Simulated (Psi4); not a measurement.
# MP2/def2-SVPD run of Na2H2O2 ((NaOH)2 ring)

What is the energy change on altering one bond length of Na2H2O2 ((NaOH)2 ring) at MP2/def2-SVPD? 

The results are computed with Psi4 1.11.

1 further run of the same task is left out (set aside as unsound or not needed).

### Step 1. The structure to begin with

Na2H2O2: 6 atoms, total charge 0, spin state singlet. Geometry: a GFN2-xTB relaxation, a rough one for these elements and not checked as a minimum.

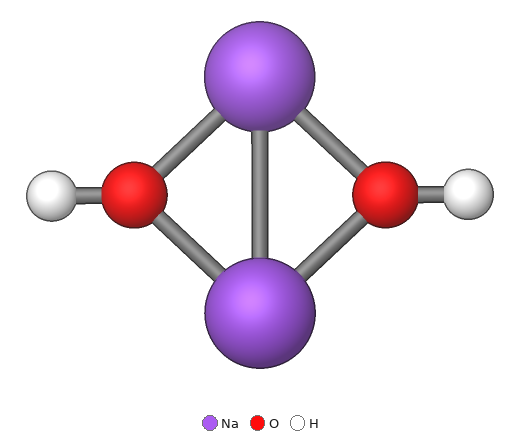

Viewed from a chosen angle; sodium purple, oxygen red, hydrogen white.

### Step 2. The energy at MP2/def2-SVPD

The input, job.dat:

```
memory 1.6 GB

molecule geom {
  0 1
  Na     0.665710    -0.962240    -0.754340
  O      1.291060     0.517460     0.470170
  Na    -0.667550     0.957950     0.760030
  O     -1.290950    -0.520290    -0.465710
  H      2.135000     0.876180     0.767190
  H     -2.133270    -0.869070    -0.777330
  symmetry c1
  no_reorient
  no_com
}

set {
  reference       rhf
  puream          true
  e_convergence   1e-09
  d_convergence   1e-08
  scf_type        pk
  num_frozen_docc 4
  mp2_type        conv
}

result = energy("mp2/def2-SVPD")
```

Run with:

```sh
psi4 job.dat job.out -n 1
```

job.out:

```text
[...]
  Running in c1 symmetry.
[...]
  Nuclear repulsion =  145.955098706503804
[...]
  Multiplicity = 1
[...]
  Nalpha       = 20
  Nbeta        = 20
[...]
    Number of basis functions: 98
[...]
   @RHF iter   1:  -474.09397124604732   -1.15123e+00   9.69051e-03 DIIS/ADIIS
[...]
   @RHF iter  11:  -474.47378975199746   -3.75167e-12   3.58823e-09 DIIS
[...]
    Orbital Energies [Eh]
    ---------------------
    Doubly Occupied:
       1A    -40.372656     2A    -40.372441     3A    -20.425039
       4A    -20.425016     5A     -2.707210     6A     -2.706769
       7A     -1.437617     8A     -1.433406     9A     -1.432089
      10A     -1.431536    11A     -1.430273    12A     -1.430224
      13A     -1.145568    14A     -1.140902    15A     -0.540981
      16A     -0.513179    17A     -0.391297    18A     -0.382313
      19A     -0.379560    20A     -0.368598
[...]
  @RHF Final Energy:  -474.47378975199746
   => Energetics <=
    Nuclear Repulsion Energy =            145.9550987065038044
    One-Electron Energy =                -959.9244323247683042
    Two-Electron Energy =                 339.4955438662670417
    Total Energy =                       -474.4737897519974581
[...]
 Multipole Moments:
 ------------------------------------------------------------------------------------
     Multipole            Electronic (a.u.)      Nuclear  (a.u.)        Total (a.u.)
 ------------------------------------------------------------------------------------
 L = 1.  Multiply by 2.5417464519 to convert [e a0] to [Debye]
 Dipole X            :          0.0308027           -0.0333159           -0.0025131
 Dipole Y            :          0.1215926           -0.1185236            0.0030690
 Dipole Z            :         -0.1728715            0.1665416           -0.0063299
 Magnitude           :                                                    0.0074701
[...]
	SCS-MP2 Total Energy (a.u.)        :  -474.91927721986917
	SOS-MP2 Total Energy (a.u.)        :  -474.87804951436942
	SCSN-MP2 Total Energy (a.u.)       :  -474.69147203703591
[...]
	SOS-PI-MP2 Total Energy (a.u.)     :  -474.94542614143137
[...]
	MP2 Total Energy (a.u.)            :  -474.93435600380650
[...]
```

It took 8.7 s on 1 thread of Intel Xeon Platinum 8488C (Sapphire Rapids), shared host; peak memory 0.58 GiB.

### Step 3. The distorted shape at the same level

The input, h2na2o2_ase.py:

```python
import numpy as np
from ase.calculators.psi4 import Psi4
from ase import Atoms

atoms = Atoms(['Na', 'O', 'Na', 'O', 'H', 'H'], positions=[
    [1.086877, -0.787847, -0.598527],
    [1.712227, 0.691853, 0.625983],
    [-0.246383, 1.132343, 0.915843],
    [-0.869783, -0.345897, -0.309897],
    [2.556167, 1.050573, 0.923003],
    [-2.133270, -0.869070, -0.777330],
])
calc = Psi4(atoms=atoms, method='mp2', basis='def2-SVPD', memory='1600MB', num_threads=1, charge=0, multiplicity=1, label='psi4-calc', reference='rhf')
calc.psi4.set_options({'puream': True, 'e_convergence': 1e-09, 'd_convergence': 1e-08, 'scf_type': 'pk', 'num_frozen_docc': 4, 'mp2_type': 'conv'})
atoms.calc = calc

print(f'energy: {atoms.get_potential_energy():.6f} eV')
```

Run with:

```sh
python h2na2o2_ase.py
```

psi4-calc.dat:

```text
[...]
  Running in c1 symmetry.
[...]
  Nuclear repulsion =  143.811654786791763
[...]
  Multiplicity = 1
[...]
  Nalpha       = 20
  Nbeta        = 20
[...]
    Number of basis functions: 98
[...]
   @RHF iter   1:  -473.87234035666512   -1.19687e+00   1.03354e-02 ADIIS/DIIS
[...]
   @RHF iter  12:  -474.36193960613014   -5.40012e-12   4.86512e-09 DIIS
[...]
    Orbital Energies [Eh]
    ---------------------
    Doubly Occupied:
       1A    -40.382166     2A    -40.381700     3A    -20.472388
       4A    -20.429944     5A     -2.715749     6A     -2.715182
       7A     -1.446504     8A     -1.441587     9A     -1.440519
      10A     -1.439865    11A     -1.439253    12A     -1.438444
      13A     -1.148349    14A     -1.085174    15A     -0.534071
      16A     -0.412503    17A     -0.398765    18A     -0.388980
      19A     -0.387002    20A     -0.375197
[...]
  @RHF Final Energy:  -474.36193960613014
   => Energetics <=
    Nuclear Repulsion Energy =            143.8116547867917632
    One-Electron Energy =                -955.4005074104576352
    Two-Electron Energy =                 337.2269130175357077
    Total Energy =                       -474.3619396061301359
[...]
 Multipole Moments:
 ------------------------------------------------------------------------------------
     Multipole            Electronic (a.u.)      Nuclear  (a.u.)        Total (a.u.)
 ------------------------------------------------------------------------------------
 L = 1.  Multiply by 2.5417464519 to convert [e a0] to [Debye]
 Dipole X            :          0.5417904           -0.3914061            0.1503843
 Dipole Y            :          0.2190055           -0.1527690            0.0662365
 Dipole Z            :          0.2110556           -0.1608819            0.0501737
 Magnitude           :                                                    0.1718142
[...]
	SCS-MP2 Total Energy (a.u.)        :  -474.82814716221651
	SOS-MP2 Total Energy (a.u.)        :  -474.82134142356767
	SCSN-MP2 Total Energy (a.u.)       :  -474.58446172127788
[...]
	SOS-PI-MP2 Total Energy (a.u.)     :  -474.85668002490905
[...]
	MP2 Total Energy (a.u.)            :  -474.84175863951396
[...]
```

Standard output:

```text
energy: -12921.102395 eV
```

Wall time 7.8 s (1 thread of Intel Xeon Platinum 8488C (Sapphire Rapids), shared host); peak memory 0.59 GiB.

### Step 4. Summary of results

Level: MP2/def2-SVPD, 4 core orbitals frozen.

| quantity | value |
| --- | --- |
| first shape: total energy | -474.93436 Eh |
| first shape: HOMO energy (Hartree–Fock orbitals) | -10.03 eV |
| first shape: LUMO energy (Hartree–Fock orbitals) | 0.62 eV |
| first shape: HOMO–LUMO gap (Hartree–Fock orbitals) | 10.65 eV |
| first shape: correlation energy (4 core orbitals frozen) | -460.6 mEh |
| distorted shape: total energy | -474.84176 Eh |
| distorted shape: HOMO energy (Hartree–Fock orbitals) | -10.21 eV |
| distorted shape: LUMO energy (Hartree–Fock orbitals) | 0.61 eV |
| distorted shape: HOMO–LUMO gap (Hartree–Fock orbitals) | 10.82 eV |
| distorted shape: correlation energy (4 core orbitals frozen) | -479.8 mEh |
| energy change with the O4–H6 bond stretched from 0.963 to 1.445 Å | 2.520 eV |

**Reading.** With the O4–H6 bond stretched from 0.963 to 1.445 Å the energy rises by 2.52 eV (58 kcal/mol). The first shape isn't relaxed at this level, so the change isn't measured from a minimum.
